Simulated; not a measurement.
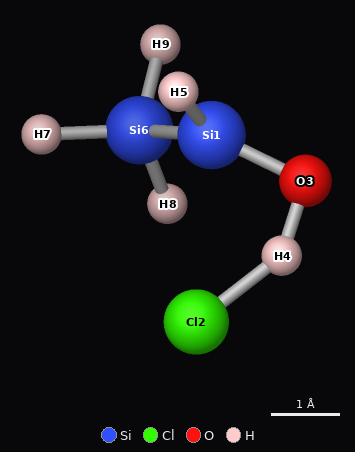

Si2H5OCl, before the constrained relaxation. A ball-and-stick model, seen from a free direction.

The reaction that was planned forms Cl2–H4 and breaks Si1–Cl2, O3–H4 (atoms numbered from 1 in input order).

Level of theory: RKS PBE0-D4/def2-SVP.

Input file:
```yaml
crystal:
  periodic: [false, false, false]
  atoms:
    - {symbol: Si, position_ang: [-0.780200, -0.500100, -0.419900]}
    - {symbol: Cl, position_ang: [-0.461200, 2.025000, -1.645500]}
    - {symbol: O, position_ang: [-0.282400, -0.630200, -1.890100]}
    - {symbol: H, position_ang: [-0.235700, 0.515500, -2.170900]}
    - {symbol: H, position_ang: [-2.220500, -0.665000, -0.225300]}
    - {symbol: Si, position_ang: [0.746400, -0.219600, 1.293500]}
    - {symbol: H, position_ang: [0.170400, 0.605500, 2.360800]}
    - {symbol: H, position_ang: [1.986800, 0.402300, 0.827900]}
    - {symbol: H, position_ang: [1.076400, -1.533500, 1.869400]}
basis:
  gaussian: {orbitals: def2-SVP}
hamiltonian: {xc: pbe0, dispersion: d4}
relax: {f_tol: 0.04, max_steps: 150, escape_saddle: false, constraints: [{distance: [1, 3]}, {distance: [0, 1]}, {distance: [2, 3]}]}
```

Run as
```bash
dft run in.yaml --threads 4 --pin off --events-out ev --progress --plain --max-ram 9574MiB
```

Where does the constrained relaxation end?

Answer. Over 8 accepted moves (10 points after the start) the energy falls by 3.75 kcal/mol. The largest force component left free by the constraints goes from 1.9 to 0.017 eV/Å. The line search rejected the trial steps at points 7, 9 of the run, counted from 0. The forces were under the threshold at step 6 (counted from 0), but the run went on from there. The largest move after the best rigid fit is that of H5, 0.40 Å. Largest moves by element: H 0.40 Å, Cl 0.38 Å, O 0.19 Å, Si 0.09 Å. Some distances before and after: Si1–O3 1.558 → 1.599 Å, Si1–H5 1.463 → 1.493 Å, Si1–Si6 2.312 → 2.338 Å, Si6–H9 1.472 → 1.497 Å. Among the angles between lasting bonds that change: Cl2–H4–O3 145.6° → 151.0°, Si1–O3–H4 99.0° → 93.6°, Si1–Si6–H8 112.0° → 107.5°. Among other motions, groups turn about Si1–O3 by about 20°, Si1–Si6 by about 20°. Cost: 38 s on 4 threads of Intel Xeon @ 2.50GHz, with other jobs on the host.

The structure at the end:

```xyz
9

Si   -0.8058   -0.5692   -0.4767
Cl   -0.2542    2.0686   -1.3239
O    -0.3949   -0.5440   -2.0213
H    -0.1692    0.6147   -2.0199
H    -2.1782   -1.0584   -0.1501
Si    0.7326   -0.1793    1.2406
H     0.1398    0.8592    2.1308
H     2.0058    0.2564    0.6091
H     0.9241   -1.4483    2.0112
```

After the run, drawn alike:

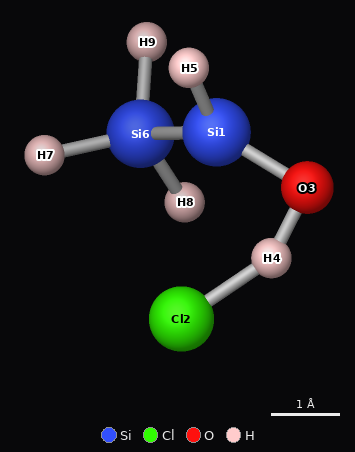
